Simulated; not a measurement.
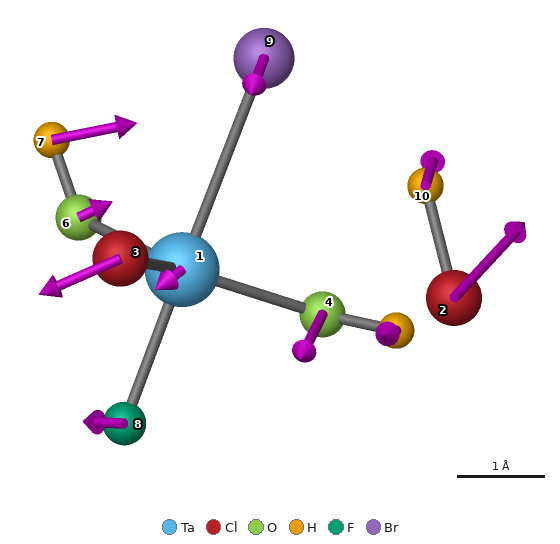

A relaxation of TaH3O2BrCl2F. The starting structure is drawn; purple arrows show the displacements, at their true length. The two geometries are superimposed by the best rigid fit.

Style: ball-and-stick. Shown at a tilt.

The run was meant to prepare an end point of a later path (reaction) calculation, from a guessed geometry; whether the relaxed structure still is that end point isn't judged here.

Theory: RKS PBE/def2-SVP.

The input:
```yaml
crystal:
  periodic: [false, false, false]
  atoms:
    - { symbol: Ta, position_ang: [-0.512399, 0.307776, 0.347311] }
    - { symbol: Cl, position_ang: [2.998686, -0.522628, -0.354769] }
    - { symbol: Cl, position_ang: [0.267123, -0.451067, 2.413528] }
    - { symbol: O, position_ang: [0.180316, 0.228449, -1.401876] }
    - { symbol: H, position_ang: [1.083783, -0.068623, -1.659001] }
    - { symbol: O, position_ang: [-2.114761, 1.290933, 0.34267] }
    - { symbol: H, position_ang: [-2.321524, 2.187338, 0.664735] }
    - { symbol: F, position_ang: [-1.407608, -1.351681, 0.134331] }
    - { symbol: Br, position_ang: [0.896454, 2.489033, 0.809205] }
    - { symbol: H, position_ang: [2.890531, 0.71787, 0.156366] }
basis:
  gaussian: { orbitals: def2-SVP }
hamiltonian:
  xc: pbe
relax:
  f_tol: 0.03
  max_steps: 50
```

Launched with:
```bash
dft run input.yaml --threads 4 --pin off --max-ram 5120MiB --backend cpu --events-out ev --progress --plain --runs-dir out
```

> Which element moves most?

Chlorine: up to 1.83 Å, against 1.32 Å for oxygen.

> What happened in the run?

The energy falls by 0.265 eV in 20 accepted moves (21 points after the start). Largest force component: 0.77 eV/Å at the start, 0.019 eV/Å at the end. The line search rejected the trial step at point 11 of the run, counted from 0. The atom that moves furthest after the best rigid fit is Cl2 (1.83 Å). By element the largest moves are Cl 1.83 Å, O 1.32 Å, H 1.01 Å, Br 0.85 Å, F 0.68 Å, Ta 0.45 Å. Near-neighbour distances that change, for instance: Br9–H10 2.746 → 2.250 Å, Ta1–O4 1.883 → 1.861 Å, Ta1–O6 1.880 → 1.898 Å, Ta1–Cl3 2.335 → 2.318 Å. Among the angles between lasting bonds that change: Cl3–Ta1–O4 133.3° → 116.4°, O4–Ta1–O6 109.5° → 121.8°, Ta1–O4–H5 126.3° → 138.1°. Among other motions, groups turn about Ta1–O4 by about 105°, Ta1–O6 by about 25°.

Limits of the set-up: the start holds two separate molecules, 2.4 Å apart at their closest, whose relative position is a soft coordinate and is computed without a dispersion correction.

Cost: a run of the PBE/def2-SVP relaxation behind this (10 atoms in its input) needed 1.9 min (wall time) on 4 threads of Intel Xeon Platinum 8259CL (Skylake/Cascade Lake), with a peak memory of 0.29 GiB. The host was shared, and the program was a development build.
